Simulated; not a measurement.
# Where the states of amorphous SiO₁.₁₀ lie

Amorphous SiO₁.₁₀. The cell has 86 atoms. It was melted and quenched with a machine-learned potential, then relaxed with the functional used here. A PBE calculation by the program (a plane-wave cutoff of 420 eV and the Γ point alone). The curves show what each element contributes.

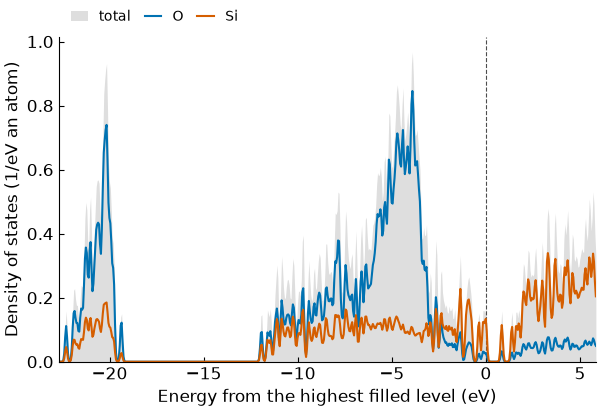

Filled and empty levels are 0.8 eV apart. Only the Γ point was run; other k-points may narrow this a little. The uppermost 1.5 eV of filled states are mostly Si p (about 60 %), then O p (25 %) and Si s (15 %). Above the gap the curves fall short of the total, since atomic orbitals describe the empty states only in part. PBE as a rule gives too small a gap. This cell is one sample of the disorder; single levels at the edges of the gap, and with them its width, differ from sample to sample.

Run time: 21 s on 4 threads of Arm Neoverse V1, shared host (SCF and DOS, PBE, Si41O45, 86 atoms, k-mesh 1×1×1, cutoff 420 eV).
